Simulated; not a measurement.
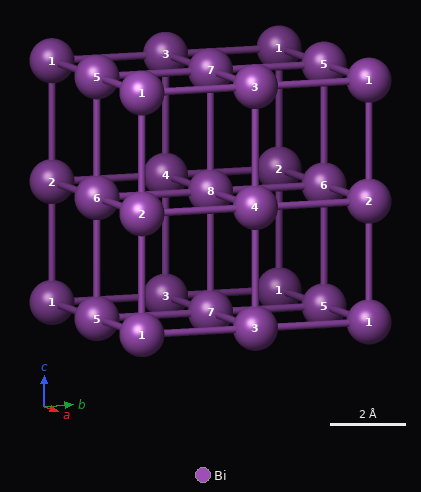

**Figure 1.** The structure (ball-and-stick view of the cell of the calculation, seen at an oblique angle; atoms are numbered from 1 in the order of the input). An atom can appear more than once, as a periodic image.

**Single-point calculation, with input and output: Bi**

The run: single-point calculation of Bi (Pm-3m, 8 atoms in the cell). Method and program: DFT PBE, scalar-relativistic, plane waves, PAW, no spin polarisation.

The structure was made by a generator, so it may or may not be a known phase. Figures and captions count atoms from 1; the log counts them from 0 in places.

### Output
```
Engine: dft, x86_64-unknown-linux-gnu
Pseudopotentials: kind: paw
Pseudopotential: Bi, paw, valence charge 15, recommended cutoff 420 eV (normal), Bi.paw
Functional definition: PBE
  parameter kappa = 0.804
  parameter beta = 0.06672455060314922
  exchange = pbe_x(kappa = kappa, mu = beta*pi^2/3)
  correlation = pbe_c(beta = beta)
Crystal: 8 atoms, lattice volume = 281.052 Å³
Basis set: ecut = 420 eV, 5449 PW (Γ), exchange–correlation on 90×90×90 points (8 copies of the dense FFT grid, shifted against one another)
Bands: 72, of which v1, the nominal top of the filled ones, is band 60 counted from 1 (59 counted from 0)
Symmetry: 384 space group operations
Space group: Pm-3m (ITA 221), of the structure as read, at distance tolerance 6.6e-5 Å
k-points: 10 of 64
Non-local potential: Bi, projectors of the file, l = 0: 2, l = 1: 2, l = 2: 2, l = 3: 2
PAW form: soft (Blöchl's): semilocal exchange-correlation on the pseudo side does not see the compensation charge
PAW one-centre angular grid: Bi, 590 points (default); XC on 64 Gauss nodes
Initial density: superposition of atomic densities (neutral atoms: chi_scale 0, normalization atom), corrected by the library's trained network
Initial wavefunctions: pseudopotential atomic-orbital guess
Functional: x = pbe(κ = 0.804, μ = 0.2195149727645171), c = pbe(β = 0.06672455060314922)
SCF iter   1: F=—  HF=-99172.029363 eV  |F-HF|=—  |Δ(HF+E_count)|=         —  Δρ=8.77e-4  dr2=2.51e-3  ethr=1.77e-3  ⟨swp⟩=10.9  Hψ=7309  notcnv=0  defer=19
automatic band count: the SCF goes on with 84 bands, as 72 were too few: the levels above may hold too much charge
preconditioner: auto → Kerker (q_TF=auto, 2.368 Å⁻¹)  [metal: Δε(μ)=0.114 eV  Ē_g=21.789 eV  σ=0.200 eV  W_gap=0.29  n_scr=80 (ndim 8)  ℏωp=24.3 eV  f_vac=0.003  D(μ)=6.66/eV (n_scr^D=32)]
SCF iter   2: F=—  HF=-99172.029242 eV  |F-HF|=—  |Δ(HF+E_count)|=   1.21e-4  Δρ=6.51e-4  dr2=1.70e-3  ethr=2.09e-6  ⟨swp⟩=2.2  Hψ=1582  notcnv=0  defer=19
SCF iter   3: F=—  HF=-99172.029686 eV  |F-HF|=—  |Δ(HF+E_count)|=   4.44e-4  Δρ=2.15e-4  dr2=1.90e-4  ethr=1.42e-6  ⟨swp⟩=2.3  Hψ=1025  notcnv=0  defer=19
SCF iter   4: F=—  HF=-99172.029713 eV  |F-HF|=—  |Δ(HF+E_count)|=   2.75e-5  Δρ=7.55e-5  dr2=2.23e-5  ethr=1.58e-7  ⟨swp⟩=1.7  Hψ=1098  notcnv=0  defer=19
SCF iter   5: F=—  HF=-99172.029613 eV  |F-HF|=—  |Δ(HF+E_count)|=   1.01e-4  Δρ=3.84e-5  dr2=6.19e-6  ethr=1.86e-8  ⟨swp⟩=3.0  Hψ=1398  notcnv=0  defer=19
SCF iter   6: F=—  HF=-99172.029616 eV  |F-HF|=—  |Δ(HF+E_count)|=   3.27e-6  Δρ=7.04e-6  dr2=1.19e-7  ethr=5.16e-9  ⟨swp⟩=3.0  Hψ=1384  notcnv=0  defer=19
SCF iter   7: F=-99172.029616 eV  HF=-99172.029616 eV  |F-HF|=3.86e-9  |Δ(HF+E_count)|=   9.72e-8  Δρ=9.82e-7  dr2=1.52e-9  ethr=8.33e-11  ⟨swp⟩=13.0  Hψ=4226  notcnv=0
SCF 1 converged in 7 iterations: F = -99172.029616 eV  dr2 = 1.52e-9
  greatest PAW one-centre occupation: 0.987 electrons in one spin orbital (limit 2), on the Bi atom at site 7 (counted from 0), in its partial waves of l = 2
```

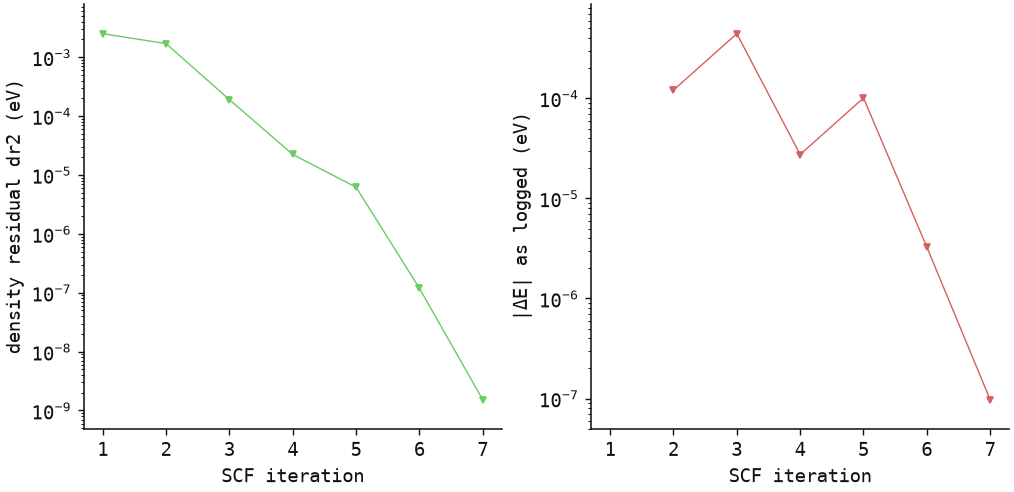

**Figure 2.** Convergence of the self-consistent field: density residual dr2 and size of the energy change against the SCF iteration. The residual falls at every step.

```
SCF converged after 7 iterations
Free energy (F): -99172.029616 eV
Harris-Foulkes:  -99172.029616 eV  (|F-HF|=3.86e-9)
Internal energy: -99171.896269 eV  (E = F + TS)
E sigma→0 (E₀):  -99171.962943 eV
Entropy (-TS):   -0.133347 eV (-16.668 meV/atom)
Fermi energy:    9.657939 eV
--- Per-component energies (eV) ---
  E_band       = -871.620108
  E_kinetic    = 2415.146646
  E_local      = -12323.058435  (includes V_loc(G=0)·N_el)
  E_nonlocal   = 4476.941045
  E_hartree    = 3999.678226
  E_xc         = -1207.732757
  E_vxc        = -1150.750381  (∫ρ·V_xc dr)
  E_paw        = -85305.788933  (= ΣΔE_a)
  E_vpaw       = -2289.250332  (= ΣTr[D̂ρ^β])
  E_aug_tail   = -0.003464  (compensation charges beyond the density's cutoff)
  E_ewald      = -11227.078596
  E_smearing   = -0.133347  (= −TS)
  E_closure    = 0.000000  (closes the sum)
  Σ components = -99172.029616   (vs F -99172.029616, Δ=0.00e0)
--- Forces (eV/Å), atoms counted from 1 ---
  atom   1  Bi     0.00000000    -0.00000000    -0.00000000
  atom   2  Bi     0.00000000    -0.00000000    -0.00000000
  atom   3  Bi     0.00000000    -0.00000000     0.00000000
  atom   4  Bi     0.00000000    -0.00000000    -0.00000000
  atom   5  Bi     0.00000000    -0.00000000    -0.00000000
  atom   6  Bi     0.00000000    -0.00000000    -0.00000000
  atom   7  Bi     0.00000000    -0.00000000     0.00000000
  atom   8  Bi     0.00000000    -0.00000000     0.00000000
  max |Σ_I F_I| component: 1.19e-27 eV/Å
--- Stress (GPa, compression-positive) ---
       -0.015585       0.000000      -0.000000
        0.000000      -0.015585      -0.000000
        0.000000       0.000000      -0.015585
  P = ⅓ Tr σ = -0.0156 GPa (-0.156 kbar)
--- Band table (eV; the first three rows and the last of 10) ---
  k-point 0: bands = ["-13.2176", "-13.2176", "-13.2052", "-13.2052", "-13.2052", "-13.0927", "-13.0927", "-13.0927", "-13.0836", "-13.0836", "-13.0836", "-13.0806", "-13.0806", "-13.0806", "-12.9941", "-12.9941", "-12.9941", "-12.9941", "-12.9941", "-12.9941", "-12.9860", "-12.9860", "-12.9860", "-12.9860", "-12.9860", "-12.9860", "-12.9650", "-12.9650", "-12.9650", "-12.9170", "-12.9170", "-12.9170", "-12.9108", "-12.9108", "-12.9108", "-12.8056", "-12.8056", "-12.8056", "-12.8006", "-12.8006", "-3.2408", "-1.4306", "-1.4306", "-1.4306", "0.3607", "0.3607", "0.3607", "2.1794", "4.8942", "4.8942", "4.8942", "6.7010", "6.7010", "6.7010", "6.7010", "6.7010", "6.7010", "8.3989", "8.3989", "8.3989", "12.5080", "12.5080", "12.5080", "12.8136", "12.8136", "12.8136", "14.6198", "14.6198", "14.6198", "14.6198", "14.6198", "14.6198", "15.1017", "15.1017", "15.1017", "15.9320", "16.1663", "16.4857", "16.4857", "16.4857", "17.4758", "17.4758", "19.3644", "19.3644"]
  k-point 1: bands = ["-13.2158", "-13.2070", "-13.1807", "-13.1787", "-13.1787", "-13.0935", "-13.0935", "-13.0909", "-13.0824", "-13.0784", "-13.0784", "-13.0669", "-13.0669", "-13.0425", "-13.0087", "-13.0087", "-13.0020", "-13.0000", "-13.0000", "-12.9929", "-12.9929", "-12.9872", "-12.9872", "-12.9829", "-12.9829", "-12.9751", "-12.9751", "-12.9505", "-12.9505", "-12.9284", "-12.9284", "-12.9219", "-12.9219", "-12.9161", "-12.9117", "-12.8425", "-12.8370", "-12.8370", "-12.8048", "-12.8014", "-3.0536", "-1.8186", "-1.2475", "-1.2475", "-0.0274", "-0.0274", "0.5432", "1.7774", "5.0922", "5.0922", "5.7892", "6.3323", "6.3323", "6.8948", "6.8948", "7.6229", "7.6229", "8.0697", "8.0697", "9.3656", "10.7642", "12.6959", "12.6959", "12.6961", "13.0216", "13.0216", "13.2654", "13.2654", "14.1833", "14.2732", "14.2732", "14.6097", "14.8384", "14.8384", "15.8037", "15.8037", "16.1350", "16.1351", "16.5420", "17.4861", "17.5523", "17.5523", "17.6291", "18.0804"]
  k-point 2: bands = ["-13.2114", "-13.2114", "-13.1273", "-13.1273", "-13.1273", "-13.1273", "-13.0913", "-13.0913", "-13.0867", "-13.0867", "-13.0438", "-13.0438", "-13.0438", "-13.0438", "-13.0336", "-13.0336", "-13.0336", "-13.0336", "-12.9901", "-12.9901", "-12.9901", "-12.9901", "-12.9557", "-12.9557", "-12.9557", "-12.9557", "-12.9485", "-12.9485", "-12.9485", "-12.9485", "-12.9429", "-12.9429", "-12.9139", "-12.9139", "-12.9028", "-12.9028", "-12.9028", "-12.9028", "-12.8031", "-12.8031", "-2.5244", "-2.5244", "-0.7273", "-0.7273", "-0.7273", "-0.7273", "1.0650", "1.0650", "5.6367", "5.6367", "5.6367", "5.6367", "7.4205", "7.4205", "7.4205", "7.4205", "7.9711", "7.9711", "9.8657", "9.8657", "9.8657", "9.8657", "11.7017", "11.7017", "13.2596", "13.2596", "13.5838", "13.5838", "13.5838", "13.5838", "15.1229", "15.1229", "15.1229", "15.1229", "15.4254", "15.4254", "15.4254", "15.4254", "17.1546", "17.1546", "17.5609", "17.5609", "17.5609", "17.5609"]
  k-point 9: bands = ["-13.0149", "-13.0149", "-13.0149", "-13.0149", "-13.0149", "-13.0149", "-13.0149", "-13.0149", "-13.0149", "-13.0149", "-13.0149", "-13.0149", "-13.0149", "-13.0149", "-13.0149", "-13.0149", "-12.9976", "-12.9976", "-12.9976", "-12.9976", "-12.9976", "-12.9976", "-12.9976", "-12.9976", "-12.9938", "-12.9938", "-12.9938", "-12.9938", "-12.9938", "-12.9938", "-12.9938", "-12.9938", "-12.9938", "-12.9938", "-12.9938", "-12.9938", "-12.9938", "-12.9938", "-12.9938", "-12.9938", "-1.1065", "-1.1065", "-1.1065", "-1.1065", "-1.1065", "-1.1065", "-1.1065", "-1.1065", "9.3731", "9.3731", "9.3731", "9.3731", "9.3731", "9.3731", "9.3731", "9.3731", "9.5518", "9.5518", "9.5518", "9.5518", "9.5518", "9.5518", "9.5518", "9.5518", "9.5518", "9.5518", "9.5518", "9.5518", "9.5518", "9.5518", "9.5518", "9.5518", "17.9324", "17.9324", "17.9324", "17.9324", "17.9324", "17.9324", "17.9324", "17.9324", "19.0309", "19.0309", "19.0309", "19.0309"]
```

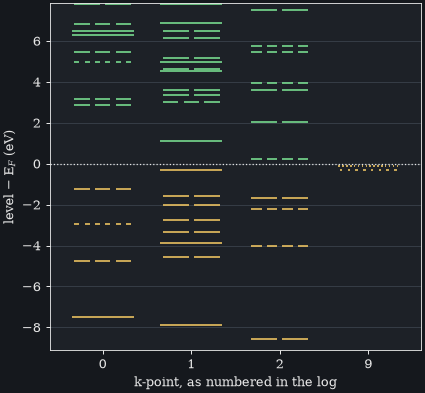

**Figure 3.** Kohn–Sham levels near the Fermi level (dotted) at the few k-points that the log prints; levels within 0.02 eV of each other stand side by side. The system is metallic on the full mesh.

This output came from the following input.

### Input
```yaml
crystal:
  lattice:
    - [6.5503184512, 0.0, 0.0]
    - [0.0, 6.5503184512, 0.0]
    - [0.0, 0.0, 6.5503184512]
  atoms:
    - { symbol: Bi, position: [0.0, 0.0, 0.0] }
    - { symbol: Bi, position: [1.0, 1.0, 0.5] }
    - { symbol: Bi, position: [1.0, 0.5, 0.0] }
    - { symbol: Bi, position: [1.0, 0.5, 0.5] }
    - { symbol: Bi, position: [0.5, 1.0, 0.0] }
    - { symbol: Bi, position: [0.5, 1.0, 0.5] }
    - { symbol: Bi, position: [0.5, 0.5, 1.0] }
    - { symbol: Bi, position: [0.5, 0.5, 0.5] }
basis:
  ecutwfc: 420
kpoints:
  mp_grid: { grid: [4, 4, 4] }
hamiltonian:
  xc: pbe
scf:
  occupations: { method: gaussian, width: 0.2 }
  lower_state_search: "off"
output:
  forces: true
  stress: true
  eigenvalues: true
```

Run as:
```bash
dft run input.yaml --threads 1 --pin off --max-ram 2560MiB --backend cpu --events-out ev --progress --plain --runs-dir out
```

### Summary

```tsv
quantity	value
outcome	converged
space group (tolerance 0.01 Å)	Pm-3m (221)
electrons treated	120
free energy	−99172.0296 eV
Fermi energy	9.658 eV
gap on the k-point mesh	none (metallic)
pressure	−0.02 GPa
largest force (length of the vector)	under 0.001 eV/Å
hardware	1 thread of Intel Xeon @ 2.70GHz, 189 GiB of memory available, shared host
wall time	12 s
peak memory	0.58 GiB
```

### Notes

Spin–orbit coupling is left out, which matters for Bi.
